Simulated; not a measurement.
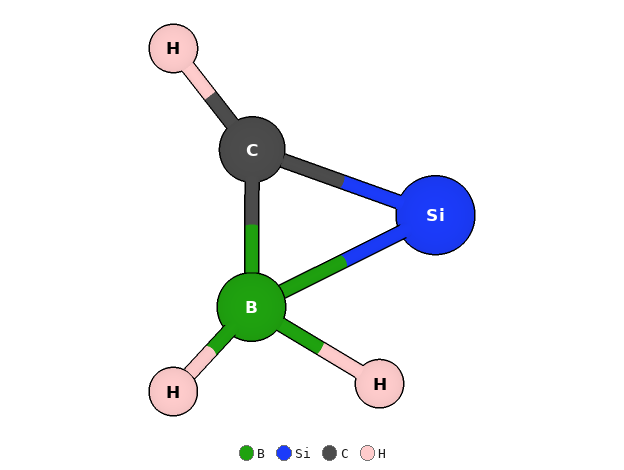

The geometry was computed by an optimisation with PBE0-D4/def2-TZVP. No frequency run is at hand to confirm it as a minimum. Properties computed with RKS PBE0-D4/def2-TZVPP.

What is the HOMO energy (Kohn–Sham orbital)?

Answer. −7.23 eV.

Estimate the LUMO energy (Kohn–Sham orbital).

Answer. −1.62 eV.

The PBE0-D4/def2-TZVPP run behind this (6 atoms in its input) needed 1.4 s of wall time on 2 threads of Arm Neoverse V1. The host was shared with other jobs. The program was a development build.
